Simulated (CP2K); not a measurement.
# Dimethyl sulfide: C 1s absorption

The C K edge of one free molecule of dimethyl sulfide (C₂H₆S), computed by linear-response time-dependent DFT in CP2K (PBE with 45 % exact exchange, aug-cc-pVDZ basis) at a relaxed geometry; the core level is corrected by the GW2X method. Each line is drawn as a Gaussian of 0.5 eV full width. The dashed line marks the ionisation threshold.

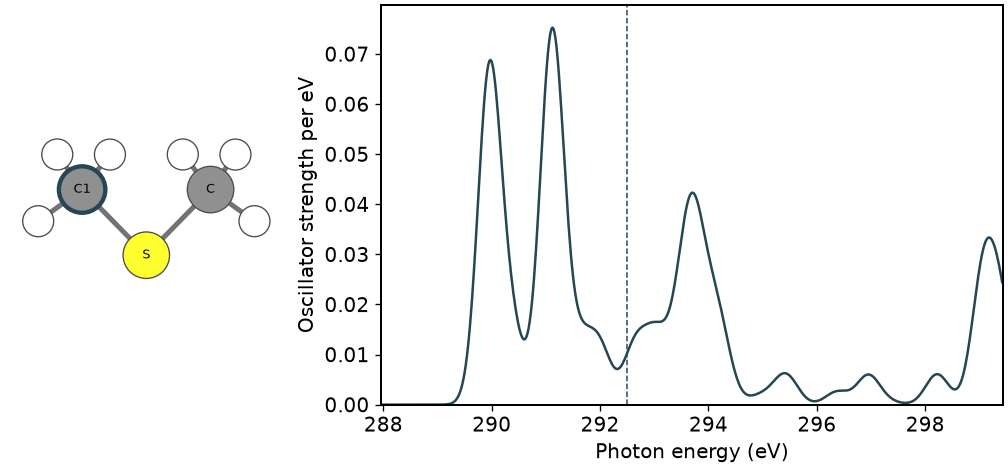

The first maximum lies at 290.0 eV, 2.5 eV below the threshold at 292.5 eV. C1 stands for two atoms with the same bonds; the curves are for one atom. Against measured spectra such C 1s lines come out up to 2.5 eV too high, by how much varies from molecule to molecule. Vibrations aren't included. Past the threshold the finite basis replaces the continuum by separate lines, which shouldn't be read one by one.

Cost of the run (CP2K, core-level spectrum, PBEh(45%), all-electron, C2H6S, 9 atoms, basis aug-cc-pVDZ): 13 s of wall time on 2 threads of Arm Neoverse V2, shared host.
